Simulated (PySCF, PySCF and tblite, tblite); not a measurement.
**nido-B6H10 (vinyl for H, site d on B) (C₂H₁₂B₆): a path driven as a shift of bonds, and NMR exchange**

How fast is a shift of bonds in nido-B6H10 (vinyl for H, site d on B) (C₂H₁₂B₆), and when do the exchanging lines merge?

Programs: PySCF 2.14.0 with density-fitted response routines of our own, and tblite 0.8.0. All values are computed, except where a source is named. Atoms count from 0 throughout.

## Step 1: The molecule as given

20 atoms, charge 0, multiplicity 1; geometry from: force field or distance geometry start.

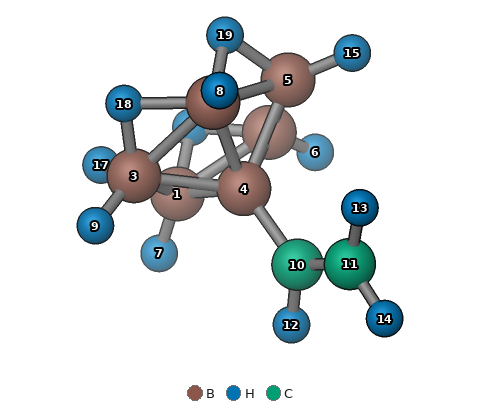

The starting geometry (boron brown, hydrogen blue, carbon teal), atoms numbered.

## Step 2: GFN2-xTB relaxation, start minimum

The job: settings as JSON, then the geometry in Å.

```
{"job": {"xc": "GFN2-xTB", "basis": "xTB", "kind": "relax"}, "charge": 0, "multiplicity": 1}
B     -1.410500    -1.091000    -0.352200
B     -1.622700     0.357400     0.639300
B      0.476300     0.725900    -1.256800
B     -0.428100     1.641400     0.075900
B      0.035700    -0.069600     0.249900
B     -0.251500    -0.872200    -1.432300
H     -1.841400    -2.090400     0.086500
H     -2.139100     0.402300     1.702600
H      1.520300     1.071100    -1.661500
H      0.036400     2.470800     0.769100
C      1.070100    -0.612200     1.300100
C      2.322300    -0.977300     1.061800
H      0.730400    -0.704200     2.341500
H      2.748300    -0.921800     0.064700
H      2.988400    -1.334800     1.828300
H      0.405700    -1.678600    -1.968500
H     -2.374300    -0.147500    -0.280800
H     -1.696400     1.671200     0.144500
H     -0.279700     1.935000    -1.132700
H     -0.295300     0.235100    -2.182200
```

Run with:

```console
$ OMP_NUM_THREADS=1 python ens_run.py task.json out
```

One launch serves the whole session.

The log of the run:

```text
step      E/eV     max force
  0    -480.93717    0.427
  1    -480.94337    0.176
  2    -480.94492    0.150
  3    -480.94581    0.069
  4    -480.94613    0.041
  5    -480.94629    0.032
  6    -480.94641    0.029
  7    -480.94648    0.019
  8    -480.94651    0.012
  9    -480.94654    0.010
 10    -480.94656    0.010
 11    -480.94658    0.011
 12    -480.94659    0.011
 13    -480.94661    0.008
 14    -480.94662    0.007
 15    -480.94663    0.006
 16    -480.94663    0.005
 17    -480.94664    0.006
 18    -480.94664    0.006
 19    -480.94665    0.005
 20    -480.94665    0.003
 21    -480.94665    0.004
 22    -480.94665    0.005
 23    -480.94665    0.004
 24    -480.94666    0.003
```

Relaxing gained 0.009 eV and moved the atoms by 0.01 Å on average (rms).

## Step 3: Relaxed scan, to the middle

The job: settings as JSON, then the geometry in Å.

```
{"job": {"xc": "GFN2-xTB", "basis": "xTB", "coordinate": [["d", [16, 0], 1], ["d", [16, 4], -1]], "kind": "drive"}, "charge": 0, "multiplicity": 1}
B     -1.418943    -1.086233    -0.350192
B     -1.619158     0.353724     0.648855
B      0.469337     0.729604    -1.258466
B     -0.426048     1.633566     0.086184
B      0.036307    -0.067511     0.243981
B     -0.245468    -0.870176    -1.428228
H     -1.840944    -2.092586     0.092016
H     -2.147224     0.399123     1.697382
H      1.518506     1.072748    -1.658982
H      0.040271     2.471904     0.766121
C      1.071999    -0.608948     1.304448
C      2.324617    -0.973823     1.063250
H      0.734671    -0.700173     2.334349
H      2.742411    -0.921853     0.070321
H      2.990476    -1.341861     1.829887
H      0.408797    -1.679524    -1.978398
H     -2.375728    -0.149714    -0.285126
H     -1.694793     1.676893     0.143786
H     -0.276012     1.931559    -1.137511
H     -0.298233     0.233942    -2.186713
```

The log of the run:

```text
point  coordinate     E/eV
  0     -0.989     -480.91717
  1     -0.835     -480.83990
  2     -0.672     -480.80875
  3     -0.510     -480.72976
  4     -0.354     -480.64428
  5     -0.198     -480.53951
  6     -0.038     -480.42118
```

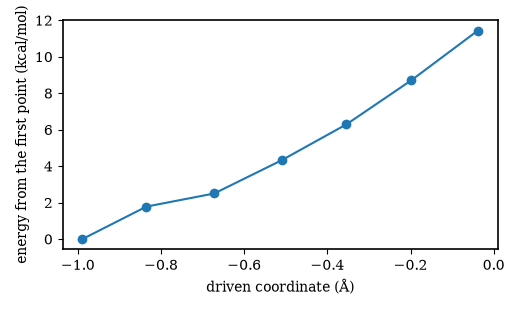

Energy along the scan.

## Step 4: Relaxed scan, from the middle, back

The job: settings as JSON, then the geometry in Å.

```
{"job": {"xc": "GFN2-xTB", "basis": "xTB", "coordinate": [["d", [16, 0], 1], ["d", [16, 4], -1]], "kind": "drive"}, "charge": 0, "multiplicity": 1}
B     -1.060825    -1.453238    -0.406750
B     -1.768996     0.182286     0.697407
B      0.372928     0.758535    -1.353517
B     -0.448009     1.671504     0.126125
B     -0.193138    -0.104271     0.216216
B     -0.043423    -0.915655    -1.514696
H     -1.620281    -2.401375    -0.029396
H     -1.979328     0.172878     1.854521
H      1.448774     1.073621    -1.710613
H      0.417102     2.251769     0.680330
C      0.875137    -0.568103     1.304949
C      2.126173    -0.931278     1.059875
H      0.557931    -0.572089     2.343987
H      2.515797    -0.961244     0.054823
H      2.823628    -1.203195     1.837745
H      0.819765    -1.563134    -1.990053
H     -2.717272     0.425223     0.052234
H     -1.475441     2.249660     0.252386
H     -0.299151     1.827572    -1.224590
H     -0.373370     0.099453    -2.261976
```

The log of the run:

```text
point  coordinate     E/eV
  0     -0.210     -480.54883
  1     -0.342     -480.63753
  2     -0.473     -480.71144
  3     -0.608     -480.77632
  4     -0.752     -480.85475
  5     -0.885     -480.93767
  6     -1.007     -480.98979
  7     -1.126     -481.00341
```

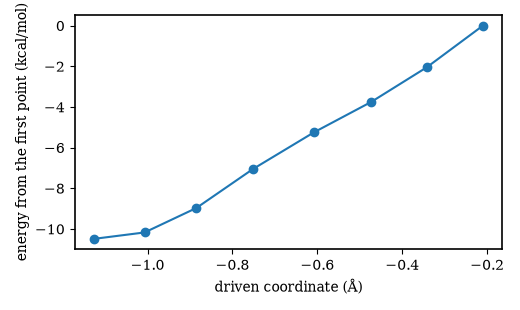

Energy along the scan.

## Step 5: Relaxed scan, from the middle, on

job is that of step 4.

The log of the run:

```text
point  coordinate     E/eV
  0      0.070     -480.34102
  1      0.214     -480.22964
  2      0.358     -480.11237
  3      0.501     -479.98933
  4      0.700     -480.20683
  5      0.843     -481.13981
  6      0.983     -481.14696
  7      1.123     -481.13513
```

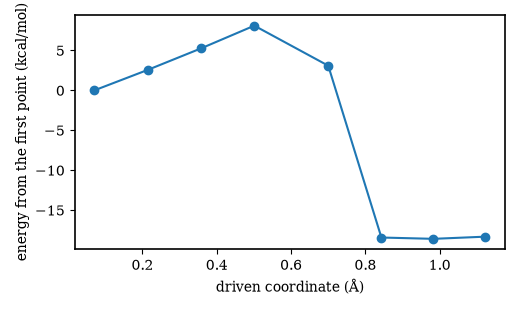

Energy along the scan.

## Step 6: Nudged elastic band, leg 1

The job: settings as JSON, then the geometry in Å.

```
{"job": {"xc": "GFN2-xTB", "basis": "xTB", "kind": "neb"}, "charge": 0, "multiplicity": 1}
B     -1.396871    -1.151626    -0.383506
B     -1.573313     0.152400     0.712185
B      0.450557     0.786243    -1.249128
B     -0.651476     1.689005     0.170375
B      0.020599    -0.051140     0.262192
B     -0.186015    -0.835470    -1.420847
H     -1.824722    -2.195397    -0.048186
H     -2.185543     0.255780     1.704916
H      1.531731     1.087078    -1.602606
H     -0.041694     2.404448     0.882338
C      1.134776    -0.441322     1.305424
C      2.249504    -1.110061     1.037039
H      0.976157    -0.159902     2.343502
H      2.482559    -1.431949     0.034595
H      2.972637    -1.377826     1.793092
H      0.525524    -1.609518    -1.951399
H     -2.328085    -0.215975    -0.304406
H     -1.752510     2.105110    -0.036304
H     -0.175413     1.889016    -1.061528
H     -0.281406     0.266786    -2.188313
```

The log of the run:

```text
image   E - E0 / eV
  0       0.0000
  1       0.1276
  2       0.5133
  3       0.8156
  4       0.5202
  5      -0.0766
  6      -0.1405
```

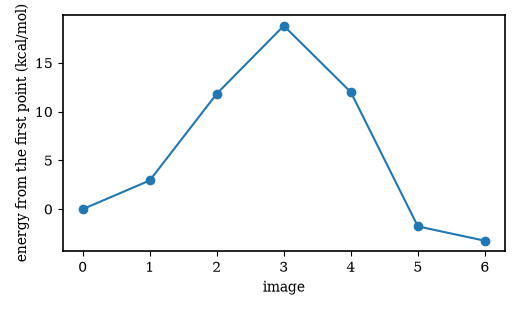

Energy along the band.

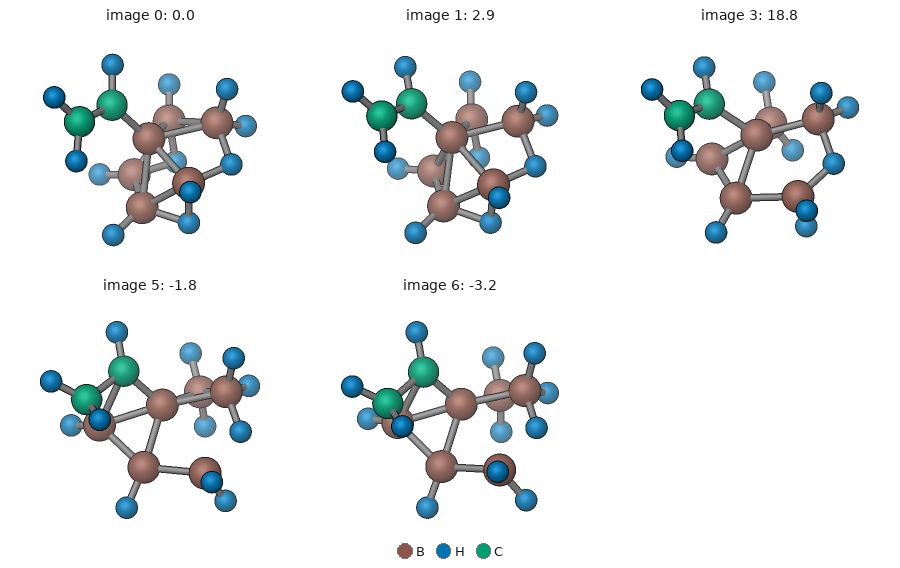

Images along the band, with energies in kcal/mol.

## Step 7: Saddle search, leg 1

The job: settings as JSON, then the geometry in Å.

```
{"job": {"xc": "GFN2-xTB", "basis": "xTB", "kind": "saddle"}, "charge": 0, "multiplicity": 1}
B     -0.631369    -1.435583     0.039965
B     -1.780275     0.071433     0.594928
B      0.218674     0.825010    -1.725675
B     -0.419661     1.782829     0.152733
B     -0.137765     0.096913     0.220348
B      0.230799    -0.838844    -1.254370
H     -0.991210    -2.469849     0.431571
H     -2.111281     0.119685     1.721568
H      1.183406     1.238322    -2.268407
H      0.480703     2.336077     0.690323
C      0.760633    -0.661182     1.310366
C      1.979691    -1.184535     1.134617
H      0.384705    -0.625459     2.327450
H      2.439316    -1.248255     0.162330
H      2.582655    -1.532156     1.961794
H      0.852224    -1.456622    -2.030849
H     -2.650037     0.185601    -0.190780
H     -1.443033     2.358387     0.308738
H     -0.254285     1.896146    -1.133695
H     -0.693891     0.542081    -2.452956
```

The log of the run:

```text
step      E/eV     max force
  0    -480.19353   0.0522
  1    -480.21088   0.0666
  2    -480.22779   0.1439
  3    -480.21892   0.0375
  4    -480.22646   0.0592
  5    -480.23483   0.0393
  6    -480.24382   0.0307
  7    -480.25044   0.0624
  8    -480.24712   0.0181
  9    -480.25057   0.0240
 10    -480.25250   0.0236
 11    -480.25300   0.0067
 12    -480.25301   0.0014
lowest wavenumbers (cm-1): -144.1 76.3 123.3 162.1 194.4 222.5
```

Point group C1; 1 imaginary mode, 144i cm⁻¹, carried by B0. Steps downhill from it reached both ends.

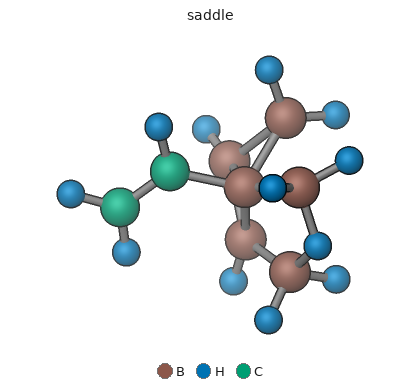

The saddle point.

## Step 8: DFT refinement, start: PBE0-D3(BJ)/def2-SVP

The job: settings as JSON, then the geometry in Å.

```
{"job": {"xc": "PBE0", "basis": "def2-SVP", "kind": "refine"}, "charge": 0, "multiplicity": 1}
B     -1.396871    -1.151626    -0.383506
B     -1.573313     0.152400     0.712185
B      0.450557     0.786243    -1.249128
B     -0.651476     1.689005     0.170375
B      0.020599    -0.051140     0.262192
B     -0.186015    -0.835470    -1.420847
H     -1.824722    -2.195397    -0.048186
H     -2.185543     0.255780     1.704916
H      1.531731     1.087078    -1.602606
H     -0.041694     2.404448     0.882338
C      1.134776    -0.441322     1.305424
C      2.249504    -1.110061     1.037039
H      0.976157    -0.159902     2.343502
H      2.482559    -1.431949     0.034595
H      2.972637    -1.377826     1.793092
H      0.525524    -1.609518    -1.951399
H     -2.328085    -0.215975    -0.304406
H     -1.752510     2.105110    -0.036304
H     -0.175413     1.889016    -1.061528
H     -0.281406     0.266786    -2.188313
```

The log of the run:

```text
step      E/eV     max force
  0     -6313.57661   1.9747
  1     -6313.93080   0.9534
  2     -6314.09268   0.6424
  3     -6314.22927   0.7109
  4     -6314.34093   0.6181
  5     -6314.40333   0.5425
  6     -6314.42376   0.2483
  7     -6314.42750   0.3739
  8     -6314.43387   0.2007
  9     -6314.43037   0.3326
 10     -6314.43657   0.2112
 11     -6314.43763   0.1983
 12     -6314.43875   0.2355
 13     -6314.44028   0.0854
 14     -6314.44121   0.0438
 15     -6314.44124   0.0476
 16     -6314.44145   0.0248
 17     -6314.44148   0.0205
 18     -6314.44153   0.0139
```

It took 6.8 min on 1 thread of Arm Neoverse V1, shared host; peak memory 0.68 GiB.

Gain 0.865 eV; displacement 0.20 Å root mean square.

**DFT refinement, saddle of leg 1: PBE0-D3(BJ)/def2-SVP**

The job: settings as JSON, then the geometry in Å.

```
{"job": {"xc": "PBE0", "basis": "def2-SVP", "kind": "refine"}, "charge": 0, "multiplicity": 1}
B     -0.661976    -1.403265     0.100838
B     -1.748127     0.003216     0.661802
B      0.329888     0.850240    -1.660660
B     -0.552986     1.793652     0.112807
B     -0.112244     0.140090     0.160758
B      0.175177    -0.860762    -1.240731
H     -0.971092    -2.446629     0.510816
H     -1.988474     0.130067     1.805929
H      1.413150     1.174714    -2.007034
H      0.150545     2.440864     0.812362
C      0.833820    -0.542332     1.249692
C      1.942787    -1.264888     1.044299
H      0.562883    -0.344548     2.281319
H      2.292549    -1.509988     0.055188
H      2.561072    -1.616746     1.858191
H      0.697634    -1.490157    -2.075741
H     -2.691687     0.006981    -0.046458
H     -1.644243     2.246365     0.029729
H     -0.126987     1.958233    -1.105073
H     -0.461689     0.734892    -2.548032
```

The log of the run:

```text
step      E/eV     max force
  0     -6311.46990   1.8053
  1     -6311.86141   0.8449
  2     -6312.04501   0.4766
  3     -6312.10386   0.4386
  4     -6312.13480   0.3348
  5     -6312.20607   0.4182
  6     -6312.28427   0.4274
  7     -6312.38222   0.3797
  8     -6312.38493   0.6360
  9     -6312.38288   0.2428
 10     -6312.38934   0.3290
 11     -6312.38811   0.3359
 12     -6312.41779   0.2647
 13     -6312.45935   0.3729
 14     -6312.51311   0.6870
 15     -6312.46737   0.2189
 16     -6312.47326   0.1936
 17     -6312.50908   0.2362
 18     -6312.55020   0.2961
 19     -6312.59150   0.3798
 20     -6312.63142   0.3260
 21     -6312.71319   0.3255
 22     -6312.81448   0.5043
 23     -6312.91226   0.4758
 24     -6312.99961   1.0133
```

Run time: 9.6 min. Hardware: 1 thread of Arm Neoverse V1, shared host; peak memory 0.68 GiB.

**What went wrong.** The run ended before it met its thresholds. Numbers from the part that failed are no properties of the molecule.

## Step 9: Shieldings, start: PBE0/pcSseg-1

The job: settings as JSON, then the geometry in Å.

```
{"job": {"kind": "nmr", "xc": "PBE0", "basis": "pcSseg-1", "pop": false}, "charge": 0, "multiplicity": 1}
B     -1.396871    -1.151626    -0.383506
B     -1.573313     0.152400     0.712185
B      0.450557     0.786243    -1.249128
B     -0.651476     1.689005     0.170375
B      0.020599    -0.051140     0.262192
B     -0.186015    -0.835470    -1.420847
H     -1.824722    -2.195397    -0.048186
H     -2.185543     0.255780     1.704916
H      1.531731     1.087078    -1.602606
H     -0.041694     2.404448     0.882338
C      1.134776    -0.441322     1.305424
C      2.249504    -1.110061     1.037039
H      0.976157    -0.159902     2.343502
H      2.482559    -1.431949     0.034595
H      2.972637    -1.377826     1.793092
H      0.525524    -1.609518    -1.951399
H     -2.328085    -0.215975    -0.304406
H     -1.752510     2.105110    -0.036304
H     -0.175413     1.889016    -1.061528
H     -0.281406     0.266786    -2.188313
```

The log of the run:

```text
coarse grid: 16128 points
cycle   1  E = -232.0325652123  dE =  1.239e+00  |g| = 4.366e-01  |ddm| = 4.022e+00
cycle   2  E = -232.0129655945  dE =  1.960e-02  |g| = 5.149e-01  |ddm| = 1.352e+00
cycle   3  E = -232.0941045250  dE = -8.114e-02  |g| = 8.430e-02  |ddm| = 8.403e-01
cycle   4  E = -232.0956925126  dE = -1.588e-03  |g| = 4.044e-02  |ddm| = 1.125e-01
cycle   5  E = -232.0960818244  dE = -3.893e-04  |g| = 1.207e-02  |ddm| = 4.018e-02
cycle   6  E = -232.0961209357  dE = -3.911e-05  |g| = 3.091e-03  |ddm| = 1.446e-02
cycle   7  E = -232.0961239384  dE = -3.003e-06  |g| = 7.923e-04  |ddm| = 4.503e-03
final grid: 154128 points
cycle   8  E = -232.1323286221  dE = -5.506e-05  |g| = 8.331e-03  |ddm| = 6.452e-02
cycle   9  E = -232.1323192667  dE =  9.355e-06  |g| = 1.009e-02  |ddm| = 2.219e-02
cycle  10  E = -232.1323496286  dE = -3.036e-05  |g| = 1.780e-03  |ddm| = 1.319e-02
cycle  11  E = -232.1323504685  dE = -8.399e-07  |g| = 3.199e-04  |ddm| = 1.926e-03
cycle  12  E = -232.1323504921  dE = -2.361e-08  |g| = 1.105e-04  |ddm| = 4.108e-04
cycle  13  E = -232.1323504955  dE = -3.461e-09  |g| = 1.989e-05  |ddm| = 1.479e-04
cycle  14  E = -232.1323504956  dE = -9.948e-11  |g| = 9.713e-06  |ddm| = 4.173e-05
converged SCF energy = -232.1323504956

GIAO shielding tensors (ppm)
atom      isotropic    diamagn.    paramagn.     s11        s22        s33       span
  0 B       86.139     199.803    -113.665     53.506     64.080    140.830     87.325
  1 B       51.993     199.998    -148.005      7.740     33.124    115.116    107.376
  2 B       86.789     199.828    -113.039     31.975     96.021    132.372    100.397
  3 B      122.758     199.383     -76.624     98.810    124.889    144.576     45.765
  4 B      124.149     204.361     -80.212    105.397    118.397    148.653     43.256
  5 B       65.634     201.064    -135.430      1.091     58.932    136.878    135.787
  6 H       26.777      30.632      -3.855     25.278     26.669     28.385      3.107
  7 H       25.227      30.410      -5.184     21.705     25.721     28.253      6.548
  8 H       26.419      30.411      -3.992     23.619     25.457     30.181      6.562
  9 H       29.294      30.950      -1.655     25.514     26.973     35.396      9.881
 10 C       41.916     256.959    -215.042    -82.401     32.609    175.541    257.941
 11 C       50.817     255.732    -204.915    -70.260     59.961    162.748    233.008
 12 H       25.577      32.480      -6.902     23.137     23.941     29.653      6.516
 13 H       26.295      33.517      -7.222     22.097     24.954     31.834      9.736
 14 H       25.968      29.280      -3.312     22.951     24.920     30.034      7.083
 15 H       25.173      31.231      -6.059     22.254     25.628     27.636      5.381
 16 H       32.403      30.098       2.305     24.079     33.135     39.997     15.918
 17 H       28.204      29.194      -0.989     25.718     27.295     31.601      5.883
 18 H       33.692      30.403       3.289     28.347     34.673     38.055      9.708
 19 H       33.504      30.291       3.213     25.899     35.188     39.424     13.526
```

It took 30 s on 1 thread of Arm Neoverse V1, shared host; peak memory 0.89 GiB.

Key values: HOMO -7.30 eV, LUMO -2.29 eV; dipole 1.62 D.

[end of part 1 of 3]
